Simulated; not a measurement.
Geometry relaxation, with input and output: AlSiH$_{6}$O$_{2}$F

The run: geometry relaxation of AlSiH$_{6}$O$_{2}$F. Method and program: RKS r2SCAN-D4/6-31G*.

It belongs to a series of runs on one base structure; here: end point A relaxed. Figures and captions count atoms from 1; the log counts them from 0 in places.

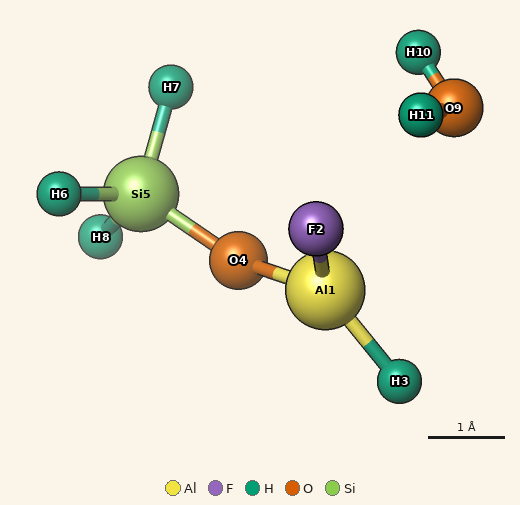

*The starting structure (ball-and-stick view, seen at a tilt; atoms are numbered from 1 in the order of the input). Sticks mark near contacts.*

Bond lengths as drawn: Al–F 1.68 Å, Al–H 1.57 Å, Al–O 1.70 Å, H–O 0.97 to 0.99 Å, H–Si 1.49 Å and O–Si 1.64 Å.

Results in brief

```tsv
quantity	value
outcome	converged
total energy	−21382.5904 eV
mean-field energy	−21382.5390 eV
largest force (length of the vector) at the end	0.031 eV/Å
hardware	4 threads of Arm Neoverse V2, 24 GiB of memory available, shared host
wall time	55 s (CPU time 3.5 min)
peak memory	0.18 GiB
```

Input
```yaml
crystal:
  periodic: [false, false, false]
  atoms:
    - { symbol: Al, position_ang: [0.278463, -0.269244, -0.098041] }
    - { symbol: F, position_ang: [0.235449, -0.223782, 1.581994] }
    - { symbol: H, position_ang: [1.631344, -0.043973, -0.855231] }
    - { symbol: O, position_ang: [-1.127983, -0.811338, -0.880519] }
    - { symbol: Si, position_ang: [-2.681174, -1.344931, -0.824778] }
    - { symbol: H, position_ang: [-2.841357, -2.441526, 0.173284] }
    - { symbol: H, position_ang: [-3.604354, -0.235961, -0.441664] }
    - { symbol: H, position_ang: [-3.089067, -1.854372, -2.161621] }
    - { symbol: O, position_ang: [-0.534582, 2.395606, 0.900461] }
    - { symbol: H, position_ang: [-1.502177, 2.455482, 0.89852] }
    - { symbol: H, position_ang: [-0.33426, 1.816437, 1.675494] }
basis:
  gaussian: { orbitals: "6-31G*" }
hamiltonian:
  xc: r2scan
  dispersion: d4
relax:
  f_tol: 0.03
  max_steps: 50
```

Launched with:
```bash
dft run input.yaml --threads 4 --pin off --max-ram 5120MiB --backend cpu --events-out ev --progress --plain --runs-dir out
```

The program's output
```
The last accepted step is kept in [file] (removed where the run ends without a failure and the disk answers)
Engine: dft, aarch64-unknown-linux-gnu
Functional definition: r2SCAN
  parameter k0 = 0.174
  parameter k1 = 0.065
  parameter a1 = 4.9479
  exchange = r2scan_x(k0 = k0, k1 = k1, a1 = a1)
  correlation = r2scan_c
1084 factors; their error is unknown
mean field evaluation 1: about -21371.5924 eV, gradient 7.8e1 eV
mean field evaluation 2: about -21337.3987 eV, gradient 1.5e2 eV
mean field evaluation 4: about -21381.6233 eV, gradient 1.1e1 eV
mean field evaluation 8: about -21381.8246 eV, gradient 2.0e-1 eV
mean field evaluation 16: about -21381.7630 eV, gradient 1.1e-5 eV
mean field -21381.76304723 eV, -785.7652989062 hartree, gradient 1.1e-5 eV, S^2 0.000000; 0 other end points of the search recorded, 0 dependent functions left out
the calculation of the forces begins
reference -21381.76306281 eV, -785.7652994789 hartree; 29, 29 occupied and 66, 66 virtual orbitals, 1084 factors
relax step   1: F+E_penalty+E_count = -21381.81261287 eV  Δ(F+E_penalty+E_count) = +0.000e0 eV  max|allowed force component| = 9.291e-1 eV/Å  Δτ_max = 0.0000 Å  (27 SCF iters, accepted)
these checks for a lower state are left out or cut short: starts, cluster_reference, orbital_swaps, neighbouring_geometries, increment
1084 factors; their error is unknown
mean field -21381.93017316 eV, -785.7714406706 hartree, gradient 1.9e-5 eV, S^2 0.000000; 0 other end points of the search recorded, 0 dependent functions left out
[... from here on the field's lines of each further geometry are left out, up to the last ...]
relax step   2: F+E_penalty+E_count = -21381.98039737 eV  Δ(F+E_penalty+E_count) = -1.678e-1 eV  max|allowed force component| = 8.702e-1 eV/Å  Δτ_max = 0.1950 Å  (28 SCF iters, accepted)
relax step   3: F+E_penalty+E_count = -21382.23633941 eV  Δ(F+E_penalty+E_count) = -2.559e-1 eV  max|allowed force component| = 1.286e0 eV/Å  Δτ_max = 0.1956 Å  (28 SCF iters, accepted)
relax step   4: F+E_penalty+E_count = -21382.43948812 eV  Δ(F+E_penalty+E_count) = -2.031e-1 eV  max|allowed force component| = 7.401e-1 eV/Å  Δτ_max = 0.1954 Å  (29 SCF iters, accepted)
relax step   5: F+E_penalty+E_count = -21382.49835621 eV  Δ(F+E_penalty+E_count) = -5.887e-2 eV  max|allowed force component| = 6.477e-1 eV/Å  Δτ_max = 0.1487 Å  (28 SCF iters, accepted)
relax step   6: F+E_penalty+E_count = -21382.52632179 eV  Δ(F+E_penalty+E_count) = -2.797e-2 eV  max|allowed force component| = 5.222e-1 eV/Å  Δτ_max = 0.1546 Å  (28 SCF iters, accepted)
relax step   7: F+E_penalty+E_count = -21382.54026970 eV  Δ(F+E_penalty+E_count) = -1.395e-2 eV  max|allowed force component| = 3.073e-1 eV/Å  Δτ_max = 0.0856 Å  (27 SCF iters, accepted)
relax step   8: F+E_penalty+E_count = -21382.54718177 eV  Δ(F+E_penalty+E_count) = -6.912e-3 eV  max|allowed force component| = 5.265e-2 eV/Å  Δτ_max = 0.0750 Å  (27 SCF iters, accepted)
relax step   9: F+E_penalty+E_count = -21382.55014688 eV  Δ(F+E_penalty+E_count) = -2.965e-3 eV  max|allowed force component| = 4.287e-2 eV/Å  Δτ_max = 0.0544 Å  (27 SCF iters, accepted)
relax step  10: F+E_penalty+E_count = -21382.55130403 eV  Δ(F+E_penalty+E_count) = -1.157e-3 eV  max|allowed force component| = 9.754e-2 eV/Å  Δτ_max = 0.0514 Å  (27 SCF iters, accepted)
relax step  11: F+E_penalty+E_count = -21382.55209030 eV  Δ(F+E_penalty+E_count) = -7.863e-4 eV  max|allowed force component| = 2.841e-2 eV/Å  Δτ_max = 0.0207 Å  (28 SCF iters, accepted)
relax step  12: F+E_penalty+E_count = -21382.55313665 eV  Δ(F+E_penalty+E_count) = -1.046e-3 eV  max|allowed force component| = 5.601e-2 eV/Å  Δτ_max = 0.0376 Å  (28 SCF iters, accepted)
relax step  13: F+E_penalty+E_count = -21382.55539560 eV  Δ(F+E_penalty+E_count) = -2.259e-3 eV  max|allowed force component| = 1.676e-1 eV/Å  Δτ_max = 0.1329 Å  (28 SCF iters, accepted)
relax step  14: F+E_penalty+E_count = -21382.55713107 eV  Δ(F+E_penalty+E_count) = -1.735e-3 eV  max|allowed force component| = 1.557e-1 eV/Å  Δτ_max = 0.0273 Å  (27 SCF iters, accepted)
relax step  15: F+E_penalty+E_count = -21382.56534464 eV  Δ(F+E_penalty+E_count) = -8.214e-3 eV  max|allowed force component| = 1.785e-1 eV/Å  Δτ_max = 0.2000 Å  (27 SCF iters, accepted)
relax step  16: F+E_penalty+E_count = -21382.55092314 eV  Δ(F+E_penalty+E_count) = +1.442e-2 eV  max|allowed force component| = 6.291e-1 eV/Å  Δτ_max = 0.1728 Å  (28 SCF iters, rejected (line search))
relax step  17: F+E_penalty+E_count = -21382.57369796 eV  Δ(F+E_penalty+E_count) = -8.353e-3 eV  max|allowed force component| = 4.572e-2 eV/Å  Δτ_max = 0.0827 Å  (28 SCF iters, accepted)
relax step  18: F+E_penalty+E_count = -21382.57609614 eV  Δ(F+E_penalty+E_count) = -2.398e-3 eV  max|allowed force component| = 1.236e-1 eV/Å  Δτ_max = 0.0992 Å  (28 SCF iters, accepted)
relax step  19: F+E_penalty+E_count = -21382.57912476 eV  Δ(F+E_penalty+E_count) = -3.029e-3 eV  max|allowed force component| = 9.365e-2 eV/Å  Δτ_max = 0.0272 Å  (29 SCF iters, accepted)
relax step  20: F+E_penalty+E_count = -21382.58090562 eV  Δ(F+E_penalty+E_count) = -1.781e-3 eV  max|allowed force component| = 7.939e-2 eV/Å  Δτ_max = 0.0482 Å  (28 SCF iters, accepted)
relax step  21: F+E_penalty+E_count = -21382.58342697 eV  Δ(F+E_penalty+E_count) = -2.521e-3 eV  max|allowed force component| = 9.174e-2 eV/Å  Δτ_max = 0.0831 Å  (28 SCF iters, accepted)
relax step  22: F+E_penalty+E_count = -21382.58552085 eV  Δ(F+E_penalty+E_count) = -2.094e-3 eV  max|allowed force component| = 1.700e-1 eV/Å  Δτ_max = 0.0700 Å  (28 SCF iters, accepted)
relax step  23: F+E_penalty+E_count = -21382.58733429 eV  Δ(F+E_penalty+E_count) = -1.813e-3 eV  max|allowed force component| = 1.083e-1 eV/Å  Δτ_max = 0.0335 Å  (28 SCF iters, accepted)
relax step  24: F+E_penalty+E_count = -21382.58848600 eV  Δ(F+E_penalty+E_count) = -1.152e-3 eV  max|allowed force component| = 5.527e-2 eV/Å  Δτ_max = 0.0362 Å  (28 SCF iters, accepted)
relax step  25: F+E_penalty+E_count = -21382.58910057 eV  Δ(F+E_penalty+E_count) = -6.146e-4 eV  max|allowed force component| = 8.289e-2 eV/Å  Δτ_max = 0.0587 Å  (28 SCF iters, accepted)
relax step  26: F+E_penalty+E_count = -21382.58980197 eV  Δ(F+E_penalty+E_count) = -7.014e-4 eV  max|allowed force component| = 7.045e-2 eV/Å  Δτ_max = 0.0276 Å  (29 SCF iters, accepted)
relax step  27: F+E_penalty+E_count = -21382.59010614 eV  Δ(F+E_penalty+E_count) = -3.042e-4 eV  max|allowed force component| = 5.408e-2 eV/Å  Δτ_max = 0.0312 Å  (29 SCF iters, accepted)
the calculation of the forces begins
reference -21382.53897692 eV, -785.7938137964 hartree; 29, 29 occupied and 66, 66 virtual orbitals, 1084 factors
relax step  28: F+E_penalty+E_count = -21382.59037161 eV  Δ(F+E_penalty+E_count) = -2.655e-4 eV  max|allowed force component| = 2.948e-2 eV/Å  Δτ_max = 0.0130 Å  (29 SCF iters, accepted)
1084 factors; their error is unknown
mean field evaluation 224: about -21382.5390 eV, gradient 1.2e-5 eV
```

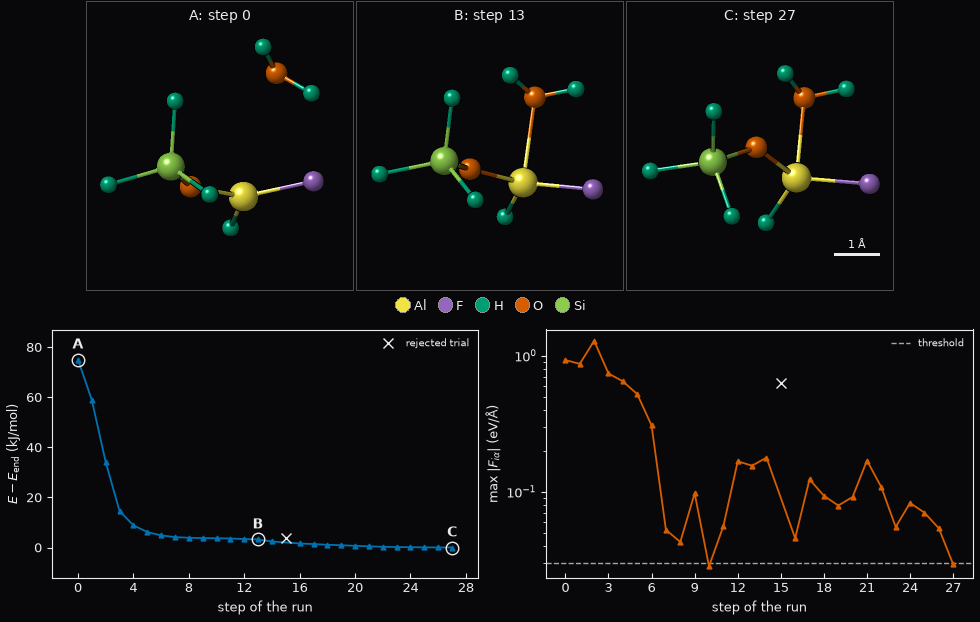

*Frames of the relaxation (ball-and-stick view, seen at a tilt) above the curves, on which the letters mark them (the first geometry is step 0 here and step 1 in the log).*

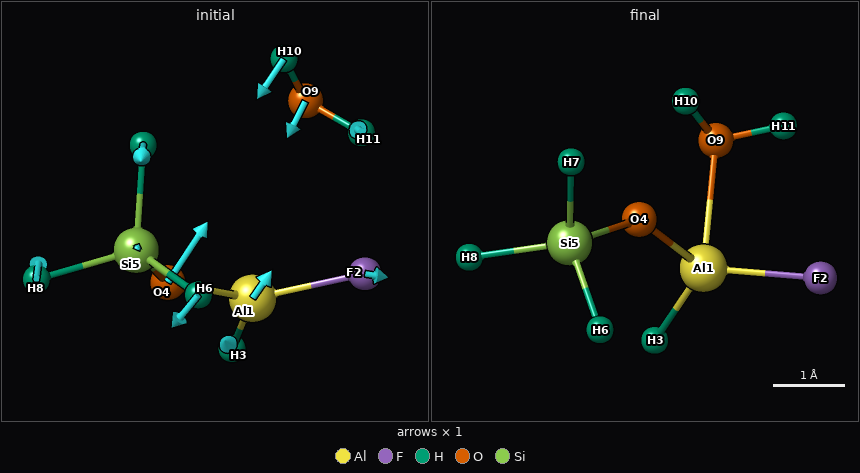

*Before (left) and after (right) the relaxation, at one scale (ball-and-stick view, seen at a tilt). The teal arrows give the displacements, at true length.*

The atom that moves furthest after the best rigid fit is O4 (1.09 Å). By element the largest moves are O 1.09 Å, H 0.83 Å, Al 0.53 Å, F 0.38 Å, Si 0.12 Å. Among the contacts that change: Al1–O9 2.960 → 1.992 Å, Al1–O4 1.698 → 1.736 Å, O9–H11 0.988 → 0.975 Å, Al1–H3 1.567 → 1.579 Å. New bonds form: Al1–O9 (2.96 → 1.99 Å). Among the angles that change: Al1–O4–Si5 150.6° → 145.0°, H10–O9–H11 103.9° → 106.7°, F2–Al1–H3 120.1° → 117.8°. The energy falls by 75.0 kJ/mol in 27 geometry steps. The largest force component goes from 0.93 to 0.029 eV/Å. The line search rejected the trial step at point 15 (counted from 0) and went back. (Atoms are counted from 1 in the order of the input.)

```
mean field -21382.53896053 eV, -785.7938131941 hartree, gradient 8.6e-6 eV, S^2 0.000000; 1 other end points of the search recorded, 0 dependent functions left out
the calculation of the forces begins
reference -21382.53897692 eV, -785.7938137964 hartree; 29, 29 occupied and 66, 66 virtual orbitals, 1084 factors
Total energy: -21382.59038800 eV, -785.7957031188 hartree
Atom 0 at     0.048078     0.005674     0.285129 Å, force     0.007543     0.013778     0.021632 eV/Å
Atom 1 at     0.448736    -0.185585     1.900374 Å, force    -0.002789    -0.004100    -0.011339 eV/Å
Atom 2 at     1.168230    -0.282117    -0.790224 Å, force     0.002817    -0.006190    -0.006773 eV/Å
Atom 3 at    -1.626310    -0.216794    -0.113662 Å, force    -0.007574    -0.017485    -0.006850 eV/Å
Atom 4 at    -2.732096    -1.250834    -0.746322 Å, force     0.006543    -0.007266     0.020274 eV/Å
Atom 5 at    -2.491234    -2.660960    -0.320307 Å, force     0.006654    -0.006776     0.001439 eV/Å
Atom 6 at    -4.099605    -0.865754    -0.293451 Å, force    -0.005566     0.012724    -0.004583 eV/Å
Atom 7 at    -2.721366    -1.221525    -2.238145 Å, force    -0.002006     0.009443    -0.011603 eV/Å
Atom 8 at    -0.251785     1.964069     0.491762 Å, force    -0.028446    -0.001700    -0.003327 eV/Å
Atom 9 at    -1.219795     2.008124     0.356526 Å, force     0.029479     0.006041     0.008646 eV/Å
Atom 10 at    -0.092551     2.148100     1.436219 Å, force    -0.006656     0.001531    -0.007517 eV/Å
Dipole moment:    -0.236825     0.708264     0.137408 e Å
```

Trajectory as extended XYZ (Å, eV, eV/Å), 9 of the 28 frames kept, from step=1 to step=28
```
11
Properties=species:S:1:pos:R:3:forces:R:3 step=1 energy=-21381.81261
Al    0.2785   -0.2692   -0.0980   -0.2307   0.5283   0.5068
F     0.2354   -0.2238    1.5820    0.0399   0.0051  -0.2738
H     1.6313   -0.0440   -0.8552    0.0120   0.0017  -0.0150
O    -1.1280   -0.8113   -0.8805    0.0502   0.0069  -0.0089
Si   -2.6812   -1.3449   -0.8248   -0.0110   0.0023   0.0038
H    -2.8414   -2.4415    0.1733   -0.0075  -0.0012  -0.0101
H    -3.6044   -0.2360   -0.4417   -0.0065   0.0024   0.0006
H    -3.0891   -1.8544   -2.1616   -0.0036   0.0007   0.0025
O    -0.5346    2.3956    0.9005    0.3048  -0.9291   0.3246
H    -1.5022    2.4555    0.8985   -0.0041  -0.0121  -0.0044
H    -0.3343    1.8164    1.6755   -0.1436   0.3951  -0.5261
11
Properties=species:S:1:pos:R:3:forces:R:3 step=4 energy=-21382.43949
Al    0.1294    0.0929    0.0351    0.3796  -0.3275   0.2556
F     0.2349   -0.2572    1.6949    0.0235   0.0291  -0.1082
H     1.5006    0.1930   -0.7490   -0.0733   0.1682   0.0405
O    -1.1787   -0.6200   -0.7967   -0.5522  -0.1226  -0.0839
Si   -2.6769   -1.2970   -0.7980    0.2456   0.1953   0.0160
H    -2.8106   -2.4172    0.1796    0.0303   0.0236   0.0026
H    -3.6829   -0.2518   -0.4321   -0.0953  -0.0297   0.0081
H    -3.0391   -1.8262   -2.1437    0.0513   0.0382   0.0061
O    -0.4193    1.9103    0.6740   -0.6942   0.3216   0.7401
H    -1.3501    2.2284    0.6760    0.4073  -0.2170  -0.5094
H    -0.2770    1.6870    1.6278    0.2775  -0.0792  -0.3675
11
Properties=species:S:1:pos:R:3:forces:R:3 step=8 energy=-21382.54718
Al    0.2388    0.0424    0.0813   -0.0150  -0.0110   0.0155
F     0.3681   -0.3676    1.7082    0.0084  -0.0102  -0.0195
H     1.5630    0.2716   -0.7429    0.0007  -0.0015  -0.0016
O    -1.1670   -0.5279   -0.7369   -0.0009   0.0288   0.0169
Si   -2.6579   -1.1928   -0.7393   -0.0037  -0.0380  -0.0094
H    -2.7738   -2.3457    0.2008   -0.0022   0.0028   0.0041
H    -3.6811   -0.1777   -0.3215    0.0042  -0.0012  -0.0004
H    -3.0306   -1.6668   -2.1011   -0.0011   0.0142  -0.0063
O    -0.4908    1.8154    0.6593    0.0441   0.0128  -0.0241
H    -1.4017    1.9416    0.3381    0.0181  -0.0368   0.0472
H    -0.5367    1.6500    1.6218   -0.0527   0.0399  -0.0224
11
Properties=species:S:1:pos:R:3:forces:R:3 step=11 energy=-21382.55209
Al    0.2486    0.0326    0.1082    0.0058  -0.0005  -0.0187
F     0.4003   -0.4110    1.7182   -0.0047   0.0083   0.0042
H     1.5618    0.2581   -0.7356    0.0023  -0.0059   0.0020
O    -1.1813   -0.4964   -0.7020   -0.0158   0.0191   0.0284
Si   -2.6616   -1.1847   -0.7350   -0.0110  -0.0146  -0.0080
H    -2.7688   -2.3677    0.1684    0.0058   0.0018  -0.0084
H    -3.6988   -0.1957   -0.2894    0.0061  -0.0052  -0.0003
H    -3.0240   -1.6133   -2.1148    0.0059   0.0026   0.0025
O    -0.4925    1.8185    0.6346   -0.0170  -0.0188   0.0169
H    -1.4108    1.8410    0.3074    0.0177   0.0101   0.0081
H    -0.5426    1.7609    1.6079    0.0051   0.0031  -0.0266
11
Properties=species:S:1:pos:R:3:forces:R:3 step=15 energy=-21382.56534
Al    0.1990    0.0201    0.1650   -0.1444   0.1785   0.1363
F     0.3874   -0.3092    1.7998    0.0220  -0.0526  -0.0538
H     1.4783    0.0178   -0.7554    0.0179   0.0041  -0.0024
O    -1.3517   -0.3305   -0.5145    0.0280  -0.0597  -0.0012
Si   -2.7036   -1.2189   -0.7419   -0.0697   0.0187   0.0097
H    -2.6483   -2.5362   -0.0427    0.0059  -0.0010  -0.0050
H    -3.8886   -0.4724   -0.2099    0.0139  -0.0439  -0.0261
H    -2.9458   -1.4726   -2.1909    0.0010  -0.0021  -0.0015
O    -0.3814    1.9008    0.5957    0.0819   0.0166  -0.0542
H    -1.3086    1.9268    0.2924    0.0256  -0.0378   0.0003
H    -0.4065    1.9167    1.5703    0.0178  -0.0208  -0.0022
11
Properties=species:S:1:pos:R:3:forces:R:3 step=18 energy=-21382.57610
Al    0.1443    0.0400    0.1921   -0.0598  -0.0478  -0.0226
F     0.3713   -0.2942    1.8210   -0.0135   0.0091  -0.0520
H     1.4012   -0.0620   -0.7637   -0.0534   0.0147   0.0282
O    -1.4533   -0.2460   -0.4284   -0.0866  -0.1236   0.0438
Si   -2.7267   -1.2372   -0.7474    0.0803   0.1125   0.0361
H    -2.5835   -2.5826   -0.1059    0.0068   0.0901  -0.0219
H    -3.9951   -0.6175   -0.2354    0.1196  -0.0629  -0.0492
H    -2.8882   -1.4506   -2.2176    0.0043   0.0199   0.0547
O    -0.3042    1.9481    0.5792   -0.0187  -0.0514   0.0183
H    -1.2464    1.9644    0.3188    0.0055   0.0223  -0.0039
H    -0.2890    1.9800    1.5552    0.0155   0.0173  -0.0315
11
Properties=species:S:1:pos:R:3:forces:R:3 step=21 energy=-21382.58343
Al    0.0998    0.0279    0.2203    0.0541   0.0025   0.0017
F     0.3826   -0.2679    1.8463   -0.0044  -0.0015  -0.0194
H     1.3161   -0.1155   -0.7783   -0.0118  -0.0090   0.0126
O    -1.5165   -0.2397   -0.3358   -0.0547   0.0114   0.0217
Si   -2.7348   -1.2502   -0.7544    0.0112  -0.0917   0.0011
H    -2.5667   -2.6149   -0.1750    0.0282  -0.0120   0.0253
H    -4.0389   -0.7207   -0.2582   -0.0033   0.0423  -0.0282
H    -2.8294   -1.4124   -2.2341   -0.0151   0.0511  -0.0089
O    -0.2692    1.9560    0.5600   -0.0602   0.0313   0.0653
H    -1.2206    2.0326    0.3472    0.0630  -0.0152   0.0133
H    -0.1920    2.0473    1.5299   -0.0071  -0.0092  -0.0847
11
Properties=species:S:1:pos:R:3:forces:R:3 step=25 energy=-21382.58910
Al    0.0543    0.0120    0.2691    0.0264  -0.0107   0.0525
F     0.4316   -0.2139    1.8885   -0.0269   0.0166  -0.0829
H     1.1990   -0.2467   -0.7927   -0.0336   0.0059   0.0231
O    -1.6106   -0.2128   -0.1655   -0.0471  -0.0620  -0.0269
Si   -2.7369   -1.2570   -0.7494    0.0561   0.0257   0.0081
H    -2.4990   -2.6572   -0.2827   -0.0087   0.0335  -0.0095
H    -4.0959   -0.8433   -0.2875    0.0346  -0.0056  -0.0205
H    -2.7480   -1.2756   -2.2452   -0.0035   0.0148   0.0616
O    -0.2455    1.9672    0.5146    0.0322   0.0074   0.0499
H    -1.2051    2.0419    0.3503   -0.0357  -0.0123  -0.0128
H    -0.1137    2.1279    1.4683    0.0062  -0.0134  -0.0427
11
Properties=species:S:1:pos:R:3:forces:R:3 step=28 energy=-21382.59037
Al    0.0481    0.0057    0.2851    0.0075   0.0138   0.0216
F     0.4487   -0.1856    1.9004   -0.0028  -0.0041  -0.0113
H     1.1682   -0.2821   -0.7902    0.0028  -0.0062  -0.0068
O    -1.6263   -0.2168   -0.1137   -0.0076  -0.0175  -0.0069
Si   -2.7321   -1.2508   -0.7463    0.0065  -0.0073   0.0203
H    -2.4912   -2.6610   -0.3203    0.0067  -0.0068   0.0014
H    -4.0996   -0.8658   -0.2935   -0.0056   0.0127  -0.0046
H    -2.7214   -1.2215   -2.2381   -0.0020   0.0094  -0.0116
O    -0.2518    1.9641    0.4918   -0.0284  -0.0017  -0.0033
H    -1.2198    2.0081    0.3565    0.0295   0.0060   0.0086
H    -0.0926    2.1481    1.4362   -0.0067   0.0015  -0.0075
```
